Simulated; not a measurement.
# Ge3Se2: a trial structure relaxed, part 3 of 4

Aim: relax Ge3Se2 from this start, anti-tetradymite type (R-3m, No. 166), and see where it ends.

DFT PBE, scalar-relativistic, plane waves, PAW. Earlier steps stand in the parts before.

### 4 Full relaxation

Input file input.yaml:

```yaml
crystal:
  lattice:
    - [1.904627304, 1.0996370867, 8.5701373342]
    - [-1.904627304, 1.0996370867, 8.5701373342]
    - [0.0, -2.1992741734, 8.5701373342]
  atoms:
    - { symbol: Ge, position: [0.0, 0.0, 0.0] }
    - { symbol: Ge, position: [0.1995001174, 0.1995001174, 0.1995001174] }
    - { symbol: Ge, position: [0.8004998826, 0.8004998826, 0.8004998826] }
    - { symbol: Se, position: [0.4003573855, 0.4003573855, 0.4003573855] }
    - { symbol: Se, position: [0.5996426145, 0.5996426145, 0.5996426145] }
basis:
  ecutwfc: 420
kpoints:
  mp_grid: { grid: [12, 12, 12] }
hamiltonian:
  xc: pbe
scf:
  occupations: { method: gaussian, width: 0.1 }
output:
  forces: true
  stress: true
  eigenvalues: true
relax:
  adjacent_minimum: "off"
  f_tol: 0.01
  max_steps: 80
  cell: { stress_tol: 0.05 }
```

On the command line:

```sh
dft run input.yaml --threads 1 --pin off --max-ram 2560MiB --backend cpu --events-out ev --progress --plain --runs-dir out
```

The program printed:

```text
Warning: RAYON_NUM_THREADS=1 ignored (pool sized by the plan → 1); use --threads N
basis.fft_grid_basis auto: the FFT boxes are laid along the combinations [[1, 0, -1], [0, 1, -1], [0, 0, 1]] of the cell's own vectors, 3.809, 3.809 and 8.848 Å long. The dense box has 27×27×60 points. Along the cell's own vectors, as sized, it would have 60×60×60, 4.94 times as many. Of the 12 symmetry operations that the crystal satisfies within crystal.symmetry.tolerance (time reversal apart; of a slab, those that keep its plane) the dense box along the cell's own vectors carries 12, and the one as laid loses 8 of those. basis.fft_grid_basis: typed keeps the cell's own vectors: state it where this run's energies or levels are differenced outside the engine with another run's, or held beside a run that keeps those vectors.
[... 9 set-up lines as earlier in the session ...]
Crystal: 5 atoms, lattice volume = 107.696 Å³
Basis set: ecut = 420 eV, 2111 PW (Γ), FFT grids on a1−a3, a2−a3, a3, exchange–correlation on 54×54×120 points (8 copies of the dense FFT grid, shifted against one another)
Bands: 45, of which v1, the nominal top of the filled ones, is band 37 counted from 1 (36 counted from 0)
[... 1 set-up line as earlier in the session ...]
Space group: R-3m (ITA 166), of the structure as read, at distance tolerance 4.8e-5 Å
k-points: 189 of 1728
[... 8 set-up lines as earlier in the session ...]
SCF iter   1: F=—  HF=-23822.999049 eV  |F-HF|=—  |Δ(HF+E_count)|=         —  Δρ=2.15e-3  dr2=1.22e-2  ethr=1.77e-3  ⟨swp⟩=5.7  Hψ=29771  notcnv=0  defer=63
preconditioner: auto → Kerker (q_TF=auto, 2.563 Å⁻¹)  [metal: Δε(μ)=0.003 eV  Ē_g=19.820 eV  σ=0.100 eV  W_gap=0.02  n_scr=36 (ndim 8)  ℏωp=26.3 eV  f_vac=0.003  D(μ)=2.37/eV (n_scr^D=16)]
SCF iter   2: F=—  HF=-23822.995895 eV  |F-HF|=—  |Δ(HF+E_count)|=   3.15e-3  Δρ=1.32e-3  dr2=5.35e-3  ethr=1.65e-5  ⟨swp⟩=2.6  Hψ=15058  notcnv=0  defer=63
SCF iter   3: F=—  HF=-23822.995334 eV  |F-HF|=—  |Δ(HF+E_count)|=   5.62e-4  Δρ=8.30e-4  dr2=7.03e-4  ethr=7.23e-6  ⟨swp⟩=2.0  Hψ=13128  notcnv=0  defer=63
SCF iter   4: F=—  HF=-23822.994589 eV  |F-HF|=—  |Δ(HF+E_count)|=   7.44e-4  Δρ=3.62e-4  dr2=1.83e-4  ethr=9.49e-7  ⟨swp⟩=2.0  Hψ=13122  notcnv=0  defer=63
SCF iter   5: F=—  HF=-23822.994588 eV  |F-HF|=—  |Δ(HF+E_count)|=   1.69e-6  Δρ=2.11e-4  dr2=3.36e-5  ethr=2.47e-7  ⟨swp⟩=2.0  Hψ=15020  notcnv=0  defer=63
SCF iter   6: F=—  HF=-23822.994573 eV  |F-HF|=—  |Δ(HF+E_count)|=   1.46e-5  Δρ=9.06e-5  dr2=7.92e-6  ethr=4.54e-8  ⟨swp⟩=2.0  Hψ=15012  notcnv=0  defer=63
SCF iter   7: F=—  HF=-23822.994568 eV  |F-HF|=—  |Δ(HF+E_count)|=   4.74e-6  Δρ=2.91e-5  dr2=1.01e-6  ethr=1.07e-8  ⟨swp⟩=2.0  Hψ=15013  notcnv=0  defer=63
SCF iter   8: F=-23822.994569 eV  HF=-23822.994569 eV  |F-HF|=2.37e-8  |Δ(HF+E_count)|=   4.15e-7  Δρ=5.70e-6  dr2=5.00e-8  ethr=1.35e-10  ⟨swp⟩=6.7  Hψ=36873  notcnv=0
SCF 1 converged in 8 iterations: F = -23822.994569 eV  dr2 = 5.00e-8
relax step   1: F+E_penalty+E_count = -23822.99456888 eV  Δ(F+E_penalty+E_count) = +0.000e0 eV  max|allowed force component| = 1.846e-1 eV/Å  Δτ_max = 0.0000 Å  P = +0.240 GPa  Ω = 107.696 Å³  (8 SCF iters, dr2 threshold 1.00e-7 eV, accepted)
Crystal: 5 atoms, lattice volume = 108.582 Å³
Basis set: ecut = 420 eV, 2129 PW (Γ), FFT grids on a1−a3, a2−a3, a3, exchange–correlation on 54×54×120 points (8 copies of the dense FFT grid, shifted against one another)
[... 2 set-up lines as earlier in the session ...]
iter 1 solved again at ethr=8.15e-6 eV; its pass at ethr=3.10e-3 eV (dr2=6.03e-3 eV) is discarded
SCF iter   1: F=—  HF=-23823.008097 eV  |F-HF|=—  |Δ(HF+E_count)|=         —  Δρ=2.18e-3  dr2=6.34e-3  ethr=8.15e-6  ⟨swp⟩=2.0  Hψ=38116  notcnv=0
preconditioner: auto → Kerker (q_TF=auto, 2.559 Å⁻¹)  [metal: Δε(μ)=0.006 eV  Ē_g=19.785 eV  σ=0.100 eV  W_gap=0.03  n_scr=36 (ndim 8)  ℏωp=26.2 eV  f_vac=0.004  D(μ)=2.24/eV (n_scr^D=10)]
SCF iter   2: F=—  HF=-23823.007175 eV  |F-HF|=—  |Δ(HF+E_count)|=   9.22e-4  Δρ=1.18e-3  dr2=2.34e-3  ethr=8.15e-6  ⟨swp⟩=1.0  Hψ=8505  notcnv=0
SCF iter   3: F=—  HF=-23823.006835 eV  |F-HF|=—  |Δ(HF+E_count)|=   3.40e-4  Δρ=2.23e-4  dr2=8.64e-5  ethr=3.17e-6  ⟨swp⟩=2.0  Hψ=12610  notcnv=0
SCF iter   4: F=—  HF=-23823.006807 eV  |F-HF|=—  |Δ(HF+E_count)|=   2.82e-5  Δρ=1.00e-4  dr2=1.66e-5  ethr=1.17e-7  ⟨swp⟩=2.0  Hψ=13223  notcnv=0
SCF iter   5: F=—  HF=-23823.006801 eV  |F-HF|=—  |Δ(HF+E_count)|=   5.73e-6  Δρ=2.63e-5  dr2=2.11e-6  ethr=2.24e-8  ⟨swp⟩=2.4  Hψ=11900  notcnv=0
SCF iter   6: F=-23823.006801 eV  HF=-23823.006802 eV  |F-HF|=2.65e-7  |Δ(HF+E_count)|=   7.82e-8  Δρ=1.26e-5  dr2=2.55e-7  ethr=6.76e-10  ⟨swp⟩=6.0  Hψ=36533  notcnv=0
SCF 2 converged in 6 iterations: F = -23823.006801 eV  dr2 = 2.55e-7
relax step   2: F+E_penalty+E_count = -23823.00680126 eV  Δ(F+E_penalty+E_count) = -1.223e-2 eV  max|allowed force component| = 1.138e-1 eV/Å  Δτ_max = 0.0350 Å  P = -0.410 GPa  Ω = 108.582 Å³  energy of the carried Pulay correction = -1.089e-4 eV  (6 SCF iters, dr2 threshold 5.00e-7 eV, accepted)
Crystal: 5 atoms, lattice volume = 107.042 Å³
Basis set: ecut = 420 eV, 2103 PW (Γ), FFT grids on a1−a3, a2−a3, a3, exchange–correlation on 54×54×120 points (8 copies of the dense FFT grid, shifted against one another)
iter 1 solved again at ethr=1.70e-4 eV; its pass at ethr=3.10e-3 eV (dr2=1.26e-1 eV) is discarded
SCF iter   1: F=—  HF=-23823.039197 eV  |F-HF|=—  |Δ(HF+E_count)|=         —  Δρ=6.57e-3  dr2=1.27e-1  ethr=1.70e-4  ⟨swp⟩=1.3  Hψ=38184  notcnv=0
preconditioner: auto → Kerker (q_TF=auto, 2.565 Å⁻¹)  [metal: Δε(μ)=0.002 eV  Ē_g=19.895 eV  σ=0.100 eV  W_gap=0.01  n_scr=30 (ndim 8)  ℏωp=26.4 eV  f_vac=0.004  D(μ)=1.98/eV (n_scr^D=4)]
SCF iter   2: F=—  HF=-23823.026378 eV  |F-HF|=—  |Δ(HF+E_count)|=   1.28e-2  Δρ=3.63e-3  dr2=5.00e-2  ethr=1.70e-4  ⟨swp⟩=1.1  Hψ=8521  notcnv=0
SCF iter   3: F=—  HF=-23823.019550 eV  |F-HF|=—  |Δ(HF+E_count)|=   6.83e-3  Δρ=7.62e-4  dr2=2.19e-3  ethr=6.76e-5  ⟨swp⟩=2.5  Hψ=14072  notcnv=0
SCF iter   4: F=—  HF=-23823.018957 eV  |F-HF|=—  |Δ(HF+E_count)|=   5.94e-4  Δρ=5.05e-4  dr2=4.89e-4  ethr=2.96e-6  ⟨swp⟩=2.1  Hψ=15030  notcnv=0
SCF iter   5: F=—  HF=-23823.018900 eV  |F-HF|=—  |Δ(HF+E_count)|=   5.66e-5  Δρ=1.41e-4  dr2=6.60e-5  ethr=6.61e-7  ⟨swp⟩=2.1  Hψ=12666  notcnv=0
SCF iter   6: F=—  HF=-23823.018903 eV  |F-HF|=—  |Δ(HF+E_count)|=   2.55e-6  Δρ=6.43e-5  dr2=5.80e-6  ethr=8.92e-8  ⟨swp⟩=2.0  Hψ=12649  notcnv=0
SCF iter   7: F=—  HF=-23823.018901 eV  |F-HF|=—  |Δ(HF+E_count)|=   1.25e-6  Δρ=3.13e-5  dr2=1.56e-6  ethr=7.83e-9  ⟨swp⟩=2.0  Hψ=15478  notcnv=0
SCF iter   8: F=-23823.018902 eV  HF=-23823.018902 eV  |F-HF|=1.03e-7  |Δ(HF+E_count)|=   2.13e-7  Δρ=1.15e-5  dr2=2.20e-7  ethr=6.76e-10  ⟨swp⟩=5.3  Hψ=36222  notcnv=0
SCF 3 converged in 8 iterations: F = -23823.018902 eV  dr2 = 2.20e-7
relax step   3: F+E_penalty+E_count = -23823.01890162 eV  Δ(F+E_penalty+E_count) = -1.210e-2 eV  max|allowed force component| = 1.363e-1 eV/Å  Δτ_max = 0.0870 Å  P = +0.308 GPa  Ω = 107.042 Å³  energy of the carried Pulay correction = +8.086e-5 eV  (8 SCF iters, dr2 threshold 5.00e-7 eV, accepted)
Crystal: 5 atoms, lattice volume = 107.727 Å³
Basis set: ecut = 420 eV, 2121 PW (Γ), FFT grids on a1−a3, a2−a3, a3, exchange–correlation on 54×54×120 points (8 copies of the dense FFT grid, shifted against one another)
iter 1 solved again at ethr=1.46e-5 eV; its pass at ethr=3.10e-3 eV (dr2=1.08e-2 eV) is discarded
SCF iter   1: F=—  HF=-23823.027090 eV  |F-HF|=—  |Δ(HF+E_count)|=         —  Δρ=1.98e-3  dr2=1.04e-2  ethr=1.46e-5  ⟨swp⟩=2.0  Hψ=39842  notcnv=0
preconditioner: auto → Kerker (q_TF=auto, 2.563 Å⁻¹)  [metal: Δε(μ)=0.009 eV  Ē_g=19.856 eV  σ=0.100 eV  W_gap=0.05  n_scr=30 (ndim 8)  ℏωp=26.3 eV  f_vac=0.006  D(μ)=1.96/eV (n_scr^D=4)]
SCF iter   2: F=—  HF=-23823.025893 eV  |F-HF|=—  |Δ(HF+E_count)|=   1.20e-3  Δρ=1.07e-3  dr2=4.03e-3  ethr=1.40e-5  ⟨swp⟩=1.0  Hψ=8505  notcnv=0
SCF iter   3: F=—  HF=-23823.025362 eV  |F-HF|=—  |Δ(HF+E_count)|=   5.31e-4  Δρ=2.37e-4  dr2=1.99e-4  ethr=5.44e-6  ⟨swp⟩=2.1  Hψ=10125  notcnv=0
SCF iter   4: F=—  HF=-23823.025353 eV  |F-HF|=—  |Δ(HF+E_count)|=   8.72e-6  Δρ=1.32e-4  dr2=4.24e-5  ethr=2.68e-7  ⟨swp⟩=2.0  Hψ=12891  notcnv=0
SCF iter   5: F=—  HF=-23823.025338 eV  |F-HF|=—  |Δ(HF+E_count)|=   1.47e-5  Δρ=5.12e-5  dr2=9.49e-6  ethr=5.72e-8  ⟨swp⟩=2.0  Hψ=12433  notcnv=0
SCF iter   6: F=—  HF=-23823.025340 eV  |F-HF|=—  |Δ(HF+E_count)|=   1.68e-6  Δρ=2.34e-5  dr2=3.92e-7  ethr=6.76e-10  ⟨swp⟩=5.0  Hψ=44896  notcnv=0
SCF iter   7: F=-23823.025340 eV  HF=-23823.025340 eV  |F-HF|=2.53e-8  |Δ(HF+E_count)|=   1.88e-7  Δρ=1.08e-5  dr2=1.18e-7  ethr=5.29e-10  ⟨swp⟩=4.9  Hψ=33358  notcnv=0
SCF 4 converged in 7 iterations: F = -23823.025340 eV  dr2 = 1.18e-7
relax step   4: F+E_penalty+E_count = -23823.02533991 eV  Δ(F+E_penalty+E_count) = -6.438e-3 eV  max|allowed force component| = 1.739e-2 eV/Å  Δτ_max = 0.0351 Å  P = -0.047 GPa  Ω = 107.727 Å³  energy of the carried Pulay correction = -3.842e-6 eV  (7 SCF iters, dr2 threshold 5.00e-7 eV, accepted)
Crystal: 5 atoms, lattice volume = 107.676 Å³
iter 1 solved again at ethr=1.03e-7 eV; its pass at ethr=3.10e-3 eV (dr2=7.63e-5 eV) is discarded
SCF iter   1: F=—  HF=-23823.025665 eV  |F-HF|=—  |Δ(HF+E_count)|=         —  Δρ=2.22e-4  dr2=7.84e-5  ethr=1.03e-7  ⟨swp⟩=3.0  Hψ=43374  notcnv=0
preconditioner: auto → Kerker (q_TF=auto, 2.563 Å⁻¹)  [metal: Δε(μ)=0.002 eV  Ē_g=19.857 eV  σ=0.100 eV  W_gap=0.01  n_scr=30 (ndim 8)  ℏωp=26.3 eV  f_vac=0.006  D(μ)=1.92/eV (n_scr^D=4)]
SCF iter   2: F=—  HF=-23823.025668 eV  |F-HF|=—  |Δ(HF+E_count)|=   2.24e-6  Δρ=1.31e-4  dr2=3.02e-5  ethr=1.03e-7  ⟨swp⟩=1.0  Hψ=8505  notcnv=0
SCF iter   3: F=—  HF=-23823.025665 eV  |F-HF|=—  |Δ(HF+E_count)|=   2.33e-6  Δρ=2.46e-5  dr2=6.02e-7  ethr=4.08e-8  ⟨swp⟩=2.1  Hψ=12366  notcnv=0
SCF iter   4: F=—  HF=-23823.025665 eV  |F-HF|=—  |Δ(HF+E_count)|=   4.13e-8  Δρ=1.10e-5  dr2=1.81e-7  ethr=8.14e-10  ⟨swp⟩=2.0  Hψ=15494  notcnv=0
SCF iter   5: F=-23823.025665 eV  HF=-23823.025665 eV  |F-HF|=1.03e-9  |Δ(HF+E_count)|=   8.07e-8  Δρ=4.49e-6  dr2=3.45e-8  ethr=6.19e-11  ⟨swp⟩=3.1  Hψ=38958  notcnv=0
SCF 5 converged in 5 iterations: F = -23823.025665 eV  dr2 = 3.45e-8
relax step   5: F+E_penalty+E_count = -23823.02566536 eV  Δ(F+E_penalty+E_count) = -3.254e-4 eV  max|allowed force component| = 1.553e-3 eV/Å  Δτ_max = 0.0022 Å  P = -0.034 GPa  Ω = 107.676 Å³  energy of the carried Pulay correction = +2.408e-6 eV  (5 SCF iters, dr2 threshold 4.58e-8 eV, accepted)
[... 1 set-up line as earlier in the session ...]
iter 1 solved again at ethr=1.19e-7 eV; its pass at ethr=3.10e-3 eV (dr2=8.83e-5 eV) is discarded
SCF iter   1: F=—  HF=-23823.018059 eV  |F-HF|=—  |Δ(HF+E_count)|=         —  Δρ=7.96e-4  dr2=1.52e-5  ethr=1.19e-7  ⟨swp⟩=3.0  Hψ=47154  notcnv=0
preconditioner: auto → Kerker (q_TF=auto, 2.563 Å⁻¹)  [metal: Δε(μ)=0.002 eV  Ē_g=19.858 eV  σ=0.100 eV  W_gap=0.01  n_scr=30 (ndim 8)  ℏωp=26.3 eV  f_vac=0.005  D(μ)=1.92/eV (n_scr^D=4)]
SCF iter   2: F=—  HF=-23823.023712 eV  |F-HF|=—  |Δ(HF+E_count)|=   5.65e-3  Δρ=4.04e-4  dr2=3.70e-6  ethr=2.05e-8  ⟨swp⟩=2.0  Hψ=10757  notcnv=0
SCF iter   3: F=—  HF=-23823.025627 eV  |F-HF|=—  |Δ(HF+E_count)|=   1.92e-3  Δρ=2.21e-5  dr2=5.07e-8  ethr=5.00e-9  ⟨swp⟩=2.0  Hψ=10719  notcnv=0
SCF iter   4: F=—  HF=-23823.025633 eV  |F-HF|=—  |Δ(HF+E_count)|=   5.24e-6  Δρ=4.20e-6  dr2=1.83e-8  ethr=6.85e-11  ⟨swp⟩=2.0  Hψ=15487  notcnv=0
SCF iter   5: F=—  HF=-23823.025633 eV  |F-HF|=—  |Δ(HF+E_count)|=   7.32e-8  Δρ=2.26e-6  dr2=8.03e-9  ethr=2.48e-11  ⟨swp⟩=3.0  Hψ=16635  notcnv=0
SCF iter   6: F=—  HF=-23823.025633 eV  |F-HF|=—  |Δ(HF+E_count)|=   1.09e-8  Δρ=1.03e-6  dr2=1.76e-9  ethr=1.09e-11  ⟨swp⟩=2.0  Hψ=10678  notcnv=0
SCF iter   7: F=—  HF=-23823.025633 eV  |F-HF|=—  |Δ(HF+E_count)|=  6.22e-10  Δρ=5.13e-7  dr2=4.34e-10  ethr=2.37e-12  ⟨swp⟩=2.0  Hψ=12630  notcnv=0
SCF iter   8: F=-23823.025633 eV  HF=-23823.025633 eV  |F-HF|=7.28e-12  |Δ(HF+E_count)|=  1.93e-10  Δρ=8.21e-8  dr2=1.02e-11  ethr=1.00e-12  ⟨swp⟩=2.2  Hψ=27151  notcnv=0
SCF 6 converged in 8 iterations: F = -23823.025633 eV  dr2 = 1.02e-11
relax step   6: F+E_penalty+E_count = -23823.02563270 eV  Δ(F+E_penalty+E_count) = +3.266e-5 eV  max|allowed force component| = 1.516e-3 eV/Å  Δτ_max = 0.0000 Å  P = -0.033 GPa  Ω = 107.676 Å³  stress off target by 4.86e-2 GPa  SCF on the basis re-selected at this cell (its energy is not comparable with the rows above)  (8 SCF iters)
basis re-selected at this cell: Δ(F+E_penalty+E_count) = +3.266e-5 eV, ΔP = +0.001 GPa vs the last step (what re-selecting the basis moved, of the pressure what is left beyond the Pulay correction that the steps carried, after the strain that the cell walked since its last selection, with what the two solves' SCF thresholds leave and, on support functions, any second-order correction that the steps lacked; it is no measure of the basis error at this ecutwfc). This SCF's stress stands 4.86e-2 GPa from its target on what of the cell is left free (relax.cell.stress_tol is 5.00e-2 GPa) and its largest allowed force component is 1.52e-3 eV/Å (relax.f_tol is 1.00e-2 eV/Å): within both
SCF converged after 8 iterations
Free energy (F): -23823.025633 eV
Harris-Foulkes:  -23823.025633 eV  (|F-HF|=7.28e-12)
Internal energy: -23823.016025 eV  (E = F + TS)
E sigma→0 (E₀):  -23823.020829 eV
Entropy (-TS):   -0.009608 eV (-1.922 meV/atom)
Fermi energy:    9.696822 eV
--- Per-component energies (eV) ---
  E_band       = -1132.038017
  E_kinetic    = 564.713574
  E_local      = -11271.869208  (includes V_loc(G=0)·N_el)
  E_nonlocal   = 55.985876
  E_hartree    = 5195.443980
  E_xc         = -433.734473
  E_vxc        = -388.012077  (∫ρ·V_xc dr)
  E_paw        = -9872.853789  (= ΣΔE_a)
  E_vpaw       = -483.743972  (= ΣTr[D̂ρ^β])
  E_aug_tail   = -0.000309  (compensation charges beyond the density's cutoff)
  E_ewald      = -8060.701676
  E_smearing   = -0.009608  (= −TS)
  E_closure    = 0.000000  (closes the sum)
  Σ components = -23823.025633   (vs F -23823.025633, Δ=0.00e0)
--- Forces (eV/Å), atoms counted from 1 ---
  atom   1  Ge     0.00000000     0.00000000    -0.00000000
  atom   2  Ge    -0.00000000    -0.00000000    -0.00151649
  atom   3  Ge     0.00000000     0.00000000     0.00151649
  atom   4  Se    -0.00000000    -0.00000000     0.00021726
  atom   5  Se     0.00000000     0.00000000    -0.00021726
  max |Σ_I F_I| component: 4.63e-18 eV/Å
--- Stress (GPa, compression-positive) ---
       -0.025465       0.000000       0.000000
        0.000000      -0.025465       0.000000
        0.000000       0.000000      -0.048578
  P = ⅓ Tr σ = -0.0332 GPa (-0.332 kbar)
--- Band table (eV; the first three rows and the last of 189) ---
  k-point 0: bands = ["-38.4649", "-38.4648", "-38.4627", "-38.4627", "-38.4626", "-38.4626", "-38.4561", "-38.4561", "-38.4561", "-38.4561", "-15.2155", "-15.2155", "-15.2081", "-15.2071", "-15.2071", "-15.1248", "-15.1248", "-15.0699", "-15.0539", "-15.0539", "-14.9930", "-14.9604", "-14.9604", "-14.9254", "-14.9254", "-5.0276", "-4.0788", "-1.3781", "2.5770", "3.9330", "7.7539", "7.7539", "7.9382", "7.9382", "8.9569", "9.0119", "10.2923", "10.2923", "11.4577", "11.5616", "11.5616", "11.8956", "13.8294", "14.3387", "14.3387"]
  k-point 1: bands = ["-38.4649", "-38.4648", "-38.4628", "-38.4627", "-38.4626", "-38.4626", "-38.4561", "-38.4561", "-38.4561", "-38.4561", "-15.2158", "-15.2151", "-15.2078", "-15.2073", "-15.2071", "-15.1243", "-15.1223", "-15.0687", "-15.0539", "-15.0521", "-14.9933", "-14.9618", "-14.9611", "-14.9286", "-14.9253", "-4.9636", "-4.0354", "-1.2945", "2.5090", "3.9335", "7.1433", "7.4980", "7.5079", "7.9862", "8.7193", "9.3431", "10.0645", "10.0767", "10.8122", "12.0173", "12.2438", "12.9841", "13.7672", "14.0440", "14.1749"]
  k-point 2: bands = ["-38.4648", "-38.4647", "-38.4628", "-38.4628", "-38.4627", "-38.4626", "-38.4561", "-38.4561", "-38.4560", "-38.4560", "-15.2168", "-15.2142", "-15.2080", "-15.2068", "-15.2067", "-15.1230", "-15.1152", "-15.0661", "-15.0528", "-15.0468", "-14.9945", "-14.9661", "-14.9629", "-14.9376", "-14.9252", "-4.7770", "-3.9126", "-1.0474", "2.2765", "3.8815", "6.3667", "6.8541", "7.1169", "7.4010", "7.7894", "9.2032", "9.8890", "10.3741", "10.9989", "12.5908", "12.7343", "13.2365", "13.8433", "13.9523", "14.6709"]
  k-point 188: bands = ["-38.4649", "-38.4648", "-38.4627", "-38.4627", "-38.4626", "-38.4626", "-38.4561", "-38.4561", "-38.4561", "-38.4561", "-15.2155", "-15.2155", "-15.2081", "-15.2071", "-15.2071", "-15.1248", "-15.1248", "-15.0699", "-15.0539", "-15.0539", "-14.9930", "-14.9604", "-14.9604", "-14.9254", "-14.9254", "-4.8704", "-4.3793", "-0.8054", "1.3026", "5.4591", "7.4389", "7.7946", "7.7946", "7.9046", "7.9046", "10.0726", "10.0726", "10.2672", "10.4306", "12.4435", "12.4435", "13.1686", "13.2669", "13.2669", "13.2745"]
--- Relaxed structure (5 steps of the walk, 5 accepted, 1 SCFs on fresh bases) ---
  F+E_penalty+E_count = -23823.02563270 eV   max|allowed force component| = 1.516e-3 eV/Å   (the final SCF, on the basis selected at the relaxed cell)
  cell:  # Å, volume = 107.6762 Å³
    - [1.9391055808598587, 1.119543129096545, 8.266585211393176]
    - [-1.9391055808598587, 1.119543129096545, 8.266585211393176]
    - [1.9256339818302736e-33, -2.23908625819309, 8.266585211393176]
  atoms:
    - { symbol: Ge, position: [-1.6193191855203656e-19, -1.619319185520376e-19, -1.619319185520373e-19] }
    - { symbol: Ge, position: [0.194787862292908, 0.194787862292908, 0.194787862292908] }
    - { symbol: Ge, position: [0.8052121377070921, 0.8052121377070921, 0.8052121377070921] }
    - { symbol: Se, position: [0.39962036564092074, 0.39962036564092074, 0.39962036564092074] }
    - { symbol: Se, position: [0.6003796343590795, 0.6003796343590795, 0.6003796343590795] }
```

It took 5.5 min on 1 thread of Arm Neoverse V1, shared host; peak memory 0.85 GiB.

The steps of the relaxation:

| step | energy from step 1 (eV/cell) | largest force component (eV/Å) | pressure (GPa) | volume (Å³) |
| --- | --- | --- | --- | --- |
| 1 | 0.0000 | 0.1846 | 0.24 | 107.70 |
| 2 | -0.0122 | 0.1138 | -0.41 | 108.58 |
| 3 | -0.0243 | 0.1363 | 0.31 | 107.04 |
| 4 | -0.0308 | 0.0174 | -0.05 | 107.73 |
| 5 | -0.0311 | 0.0016 | -0.03 | 107.68 |
| 6 | -0.0311 | 0.0015 | -0.03 | 107.68 |

Step 1 is the start. Step 6 repeats the geometry before it on a plane-wave basis chosen anew for that cell, so its energy need not be comparable with the rows above.

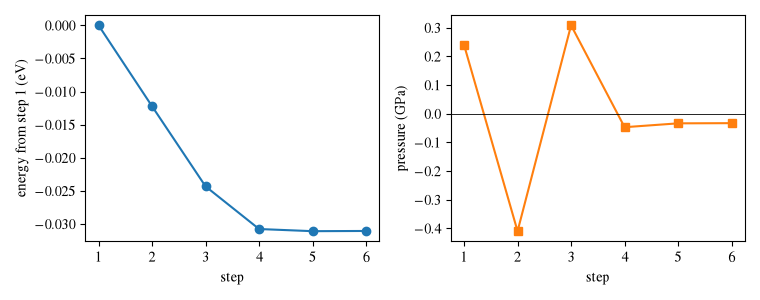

Energy and pressure along the relaxation.

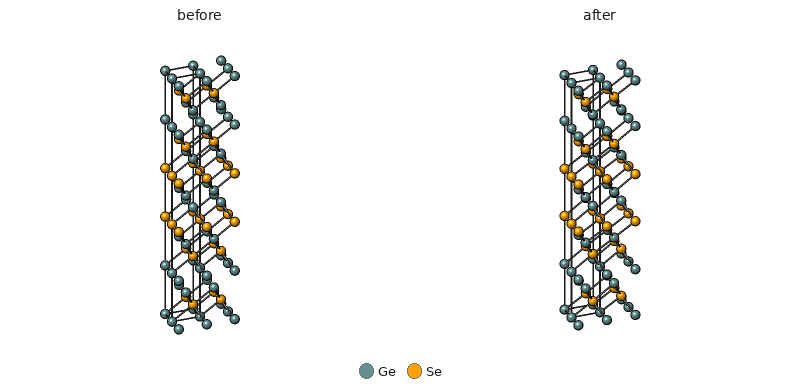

Before and after, at one scale.

Lengths and angles in the start's conventional setting:

|  | before | after | change |
| --- | --- | --- | --- |
| a (Å) | 3.809 | 3.878 | +1.8 % |
| b (Å) | 3.809 | 3.878 | +1.8 % |
| c (Å) | 25.710 | 24.800 | -3.5 % |
| volume (Å³/atom) | 21.54 | 21.54 | 0.0 % |
| shortest distance (Å) | 2.773 | 2.638 | -4.9 % |
| space group (0.01 Å) | R-3m | R-3m | same |

The run keeps the 12 symmetry operations of the start, so it could not have lowered the symmetry.

(Part 3 of 4 ends here.)
